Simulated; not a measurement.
The crystal is WTe2/WTe2/WTe2 (multilayer of trigonal-prismatic sheets).

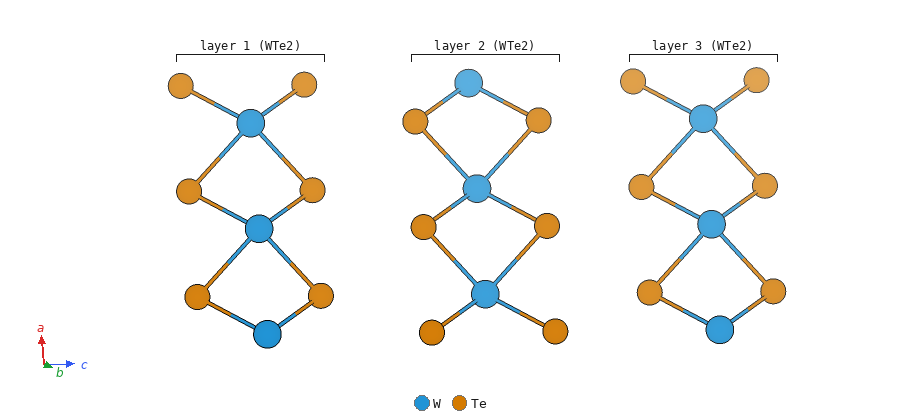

The structure (tungsten blue, tellurium orange). 3×1×1 cells are drawn.

The cell holds 9 atoms: 3 W and 6 Te. Its edges and angles: a = 3.441 Å, b = 3.441 Å, c = 57.300 Å, α = 90.0°, β = 90.0°, γ = 120.0°. Regions: layer 1 (WTe2), 3 atoms (1 W and 2 Te); layer 2 (WTe2), 3 atoms (1 W and 2 Te); layer 3 (WTe2), 3 atoms (1 W and 2 Te). Vacuum lies along c.

```xyz
9
Lattice="3.4406 0.0000 0.0000 -1.7203 2.9796 0.0000 0.0000 0.0000 57.3000" Properties=species:S:1:pos:R:3
W     0.0000    1.9864   21.9581
Te    1.7203    0.9932   23.7863
Te    1.7203    0.9932   20.1332
W     1.7203    0.9932   28.6500
Te    0.0000    1.9864   30.4744
Te    0.0000    1.9864   26.8256
W     0.0000    1.9864   35.3419
Te    1.7203    0.9932   37.1668
Te    1.7203    0.9932   33.5137
```

The structure was relaxed with PBEsol-D3(BJ). The runs that relaxed it are not among those shown. Spin-orbit coupling is left out unless a run names it. PAW set soft_2, made with PBE.

Gaps computed with an electronic-structure code without a self-energy: PBEsol 0.72 eV and PBEsol+SOC 0.61 eV.

Q: Estimate the G0W0@PBEsol gap with 9×9×1 mesh, 781 empty bands, screening to 70 eV, default PAW files.

About 1.01 eV: on its mesh the run moves the gap from 0.84 eV by +0.28 eV, and the mesh misses the edges by 0.11 eV. Spin-orbit coupling is not in that value; its −0.12 eV at the PBEsol level would bring it to about 0.89 eV. Bands and cutoff are finite, so the gap is not at the basis limit. The miss can reach some tenths of an eV and take either sign; the mesh is an error of its own. The mesh in the plane is coarse for a sheet; gap and any exciton binding can still move on denser ones. The many-body steps are scalar-relativistic: spin-orbit coupling is not in them.

Wall times of the underlying runs (Te2W, 9 atoms, cutoff 420 eV), all on 1 × NVIDIA H100 80GB HBM3 (shared by up to 6 runs) with 3 threads of AMD EPYC 7R13 (Zen 3), shared host:

| run | level | k-mesh | empty bands | screening cutoff | frequencies | wall time |
| --- | --- | --- | --- | --- | --- | --- |
| SCF and bands | PBEsol | 6×6×1 | – | – | – | 8.5 s |
| G0W0 | PBEsol | 9×9×1 | 781 | 70 eV | contour deformation | 3.4 min |
| SCF and bands | PBEsol, spin-orbit | 6×6×1 | – | – | – | 16 s |

[Paths, hosts, dates, memory and timing lines, banners, echoed tables and standing remarks are left out of the program output.]

[Logs are printed without paths, hosts, clocks, repeated set-up lines and the standing remarks that a program may print on its own settings, such as how far it seeks lower states.]

[Runs of the session that timed out or met a known fault of the program may be left out.]

[Cells called generated may have been cut or substituted from an entry of the Crystallography Open Database or the Materials Project.]

[Hosts, paths, dates, database ids (printed as entryN), source tags and the programs' standing remarks are cut or masked in the printed files.]
